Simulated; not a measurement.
# C (slab): what the fields show

```
CELL_PARAMETERS angstrom
2.46570 0.00000 0.00000
-1.23285 2.13536 0.00000
0.00000 0.00000 17.50000
ATOMIC_POSITIONS crystal
C 0.33333 0.66667 0.25714
C 0.66667 0.33333 0.25714
C 0.66667 0.33333 0.42743
C 0.00000 0.00000 0.42743
```

A point of a scan over the structure, not its minimum; PAW files of the earlier set (soft_1).

Theory: DFT PBE+D3(BJ), scalar-relativistic, plane waves, PAW.

The density is the valence pseudo-density of a PAW calculation; it isn't the true density close to the nuclei.

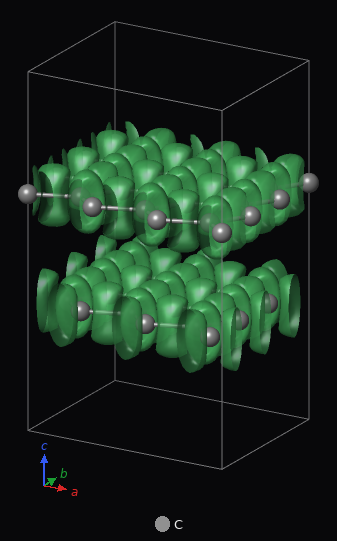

Figure 1. Isosurface of the electron localisation function at 0.7 (green), seen slightly off an axis. Core shells and regions of very low density are left out. Sticks mark near contacts.

**What do the ELF domains correspond to?**

The surface consists of six regions between bonded C–C atoms (shared pairs), counted in one cell of 4 atoms. Counts are for one cell; the picture repeats the cell along the surface. Along the contacts the grid gives the following. C–C (1.42 Å): the ELF peaks at about 0.95 between the atoms; a covalent bond.

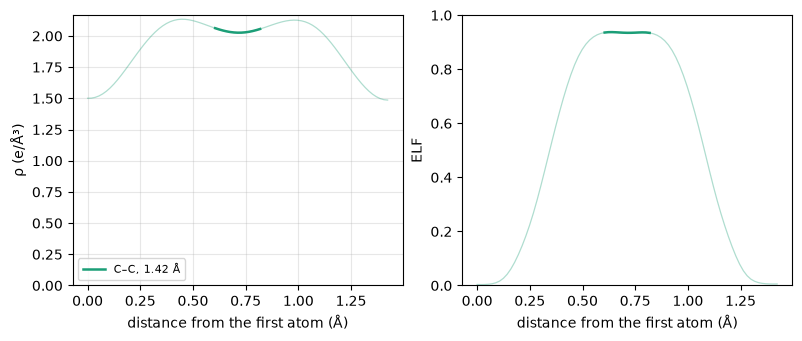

Figure 2. Valence charge density (pseudo) and ELF along straight lines between neighbouring atoms. Thin, pale parts lie inside the atomic spheres.

**What kind of bonding do the profiles show?**

C–C (1.42 Å): the density is about 2 e/Å³ at the midpoint; the ELF peaks at about 0.95 between the atoms: localised, covalent bonding.

Timing: the PBE+D3(BJ) single point behind this (4 atoms in its input) took 2 s of wall time on one thread of AMD EPYC 9R45 (Zen 5), with a peak memory of 0.39 GiB. Launch command: `dft run input.yaml --threads 1 --pin off --max-ram 3072MiB --backend cpu --events-out ev --progress --plain --runs-dir out`. The host was shared with other jobs. The program was a development build.
